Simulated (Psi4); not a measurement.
# wB97X-D/pcseg-3 (density fitting, sweep point 4) run of C2H4OS (thioacetic acid)

Aim: the vertical electron affinity of C2H4OS (thioacetic acid) at wB97X-D/pcseg-3 (density fitting, sweep point 4), from 2 runs. 

Program for the calculation: Psi4 1.11.

### 1 The molecule

C2H4OS has 8 atoms, charge 0, and is taken as a singlet. As SMILES, `CC(=O)S`. The shape is that of a PBE0-D4/def2-TZVP optimisation. This is one conformer, not always the lowest.

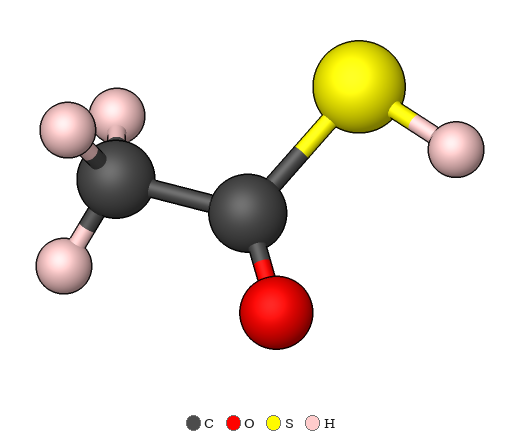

Viewed from a chosen angle; carbon dark grey, oxygen red, sulfur yellow, hydrogen pink.

### 2 The energy at wB97X-D/pcseg-3 (density fitting, sweep point 4)

The input, calc.dat:

```
memory 1600 mb

molecule mol {
  0 1
  C      0.01770673     1.99402011    -0.00351489
  C      0.52653439    -0.77854827    -0.33569095
  O      2.18286044    -1.62686522    -1.62115825
  S     -1.66394165    -2.72254733     1.35599188
  H      1.75355246     3.04427320    -0.34963713
  H     -0.72595719     2.42003997     1.87071548
  H     -1.39456119     2.56830788    -1.39837843
  H     -0.69621290    -4.89871814     0.48167229
  units bohr
  symmetry c1
}

set {
  basis                pcseg-3
  reference            rks
  puream               true
  scf_type             df
  dft_radial_points    99
  dft_spherical_points 590
}

energy("wb97x-d")
```

Run with:

```
$ psi4 calc.dat calc.out -n 1
```

calc.out:

```text
[...]
  Running in c1 symmetry.
[...]
  Nuclear repulsion =  154.200136275629688
[...]
  Multiplicity = 1
[...]
  Nalpha       = 20
  Nbeta        = 20
[...]
    Number of basis functions: 376
[...]
   @DF-RKS iter   1:  -551.84175220774978   -3.57788e-01   2.02789e-03 ADIIS/DIIS
[...]
   @DF-RKS iter   9:  -552.08599783251634   -4.35376e-07   3.58413e-07 DIIS
[...]
    Orbital Energies [Eh]
    ---------------------
    Doubly Occupied:
       1A    -89.021953     2A    -19.256458     3A    -10.415199
       4A    -10.307306     5A     -8.075029     6A     -6.022260
       7A     -6.018515     8A     -6.014694     9A     -1.172205
      10A     -0.896654    11A     -0.837702    12A     -0.646415
      13A     -0.571873    14A     -0.554659    15A     -0.550005
      16A     -0.490068    17A     -0.473450    18A     -0.470411
      19A     -0.359260    20A     -0.352427
[...]
  @DF-RKS Final Energy:  -552.08599783251634
   => Energetics <=
    Nuclear Repulsion Energy =            154.2001362756296885
    One-Electron Energy =               -1064.8549734614261979
    Two-Electron Energy =                 391.7610319549955875
    DFT Exchange-Correlation Energy =     -33.1904214740432408
    Empirical Dispersion Energy =          -0.0017711276722115
    VV10 Nonlocal Energy =                  0.0000000000000000
    Total Energy =                       -552.0859978325163411
[...]
 Multipole Moments:
 ------------------------------------------------------------------------------------
     Multipole            Electronic (a.u.)      Nuclear  (a.u.)        Total (a.u.)
 ------------------------------------------------------------------------------------
 L = 1.  Multiply by 2.5417464519 to convert [e a0] to [Debye]
 Dipole X            :         -0.2677264           -0.2074473           -0.4751737
 Dipole Y            :         -3.5634223            4.0221651            0.4587428
 Dipole Z            :          0.3722663           -0.0529574            0.3193090
 Magnitude           :                                                    0.7336165
[...]
```

It took 2.5 min on 1 thread of Intel Xeon Platinum 8259CL at 2.50GHz (Skylake/Cascade Lake), shared host; peak memory 1.4 GiB.

### 3 The doublet anion, same level

The input, job.inp:

```
memory 1.6 GB

molecule {
  -1 2
  C      0.01770673     1.99402011    -0.00351489
  C      0.52653439    -0.77854827    -0.33569095
  O      2.18286044    -1.62686522    -1.62115825
  S     -1.66394165    -2.72254733     1.35599188
  H      1.75355246     3.04427320    -0.34963713
  H     -0.72595719     2.42003997     1.87071548
  H     -1.39456119     2.56830788    -1.39837843
  H     -0.69621290    -4.89871814     0.48167229
  units au
  symmetry c1
}

set reference uks
set puream true
set scf_type df
set dft_radial_points 99
set dft_spherical_points 590
set maxiter 100

E = energy("wb97x-d/pcseg-3")
```

Run with:

```
$ psi4 job.inp job.out -n 1
```

job.out:

```text
[...]
  Running in c1 symmetry.
[...]
  Nuclear repulsion =  154.200136275629688
[...]
  Multiplicity = 2
[...]
  Nalpha       = 21
  Nbeta        = 20
[...]
    Number of basis functions: 376
[...]
   @DF-UKS iter   1:  -551.61700109555522   -1.33037e-01   2.50420e-03 ADIIS/DIIS
[...]
   @DF-UKS iter  18:  -552.04021142487329   -5.03184e-07   4.78714e-07 DIIS
[...]
   @S^2 Observed:                7.545939541E-01
[...]
    Orbital Energies [Eh]
    ---------------------
    Alpha Occupied:
       1A    -88.812483     2A    -18.991897     3A    -10.123579
       4A    -10.103844     5A     -7.864429     6A     -5.811887
       7A     -5.807821     8A     -5.804406     9A     -0.920478
      10A     -0.676381    11A     -0.625825    12A     -0.430570
      13A     -0.352678    14A     -0.343110    15A     -0.316985
      16A     -0.279234    17A     -0.262966    18A     -0.254347
      19A     -0.157697    20A     -0.120681    21A      0.051465
    Alpha Virtual:
      22A      0.201193    23A      0.217068    24A      0.227887
      25A      0.229743    26A      0.256336    27A      0.265948
[...]
  @DF-UKS Final Energy:  -552.04021142487329
   => Energetics <=
    Nuclear Repulsion Energy =            154.2001362756296885
    One-Electron Energy =               -1073.7783929779286609
    Two-Electron Energy =                 400.8724542060506337
    DFT Exchange-Correlation Energy =     -33.3326378009527176
    Empirical Dispersion Energy =          -0.0017711276722115
    VV10 Nonlocal Energy =                  0.0000000000000000
    Total Energy =                       -552.0402114248732914
[...]
 Multipole Moments:
 ------------------------------------------------------------------------------------
     Multipole            Electronic (a.u.)      Nuclear  (a.u.)        Total (a.u.)
 ------------------------------------------------------------------------------------
 L = 1.  Multiply by 2.5417464519 to convert [e a0] to [Debye]
 Dipole X            :         -0.0834745           -0.2074473           -0.2909218
 Dipole Y            :         -4.1647102            4.0221651           -0.1425451
 Dipole Z            :          0.8761080           -0.0529574            0.8231506
 Magnitude           :                                                    0.8846081
[...]
```

Run time: 7.5 min. Hardware: 1 thread of Intel Xeon Platinum 8259CL at 2.50GHz (Skylake/Cascade Lake), shared host; peak memory 1.4 GiB.

### 4 What came out

Level: wB97X-D/pcseg-3 (density fitting, sweep point 4).

```
                                         quantity          value
                     singlet C2H4OS: total energy  -552.08600 Eh
                    singlet C2H4OS: dipole moment         1.86 D
                      singlet C2H4OS: HOMO energy       -9.59 eV
                      singlet C2H4OS: LUMO energy        1.06 eV
                    singlet C2H4OS: HOMO–LUMO gap       10.65 eV
                singlet C2H4OS: dispersion energy   -4.65 kJ/mol
                      doublet anion: total energy  -552.04021 Eh
doublet anion: HOMO energy (highest over α and β)        1.40 eV
 doublet anion: LUMO energy (lowest over α and β)        5.47 eV
                 doublet anion: dispersion energy   -4.65 kJ/mol
                              doublet anion: ⟨S²⟩          0.755
vertical electron affinity (to the doublet anion)      -1.246 eV
```

What this shows: The anion lies 1.25 eV (29 kcal/mol) above the neutral: the electron isn't bound at this level, and such a value depends on the basis. Without diffuse functions anions come out too high. The HOMO (doublet anion) lies at positive energy, 1.40 eV; only total energies tell whether the electron is bound.
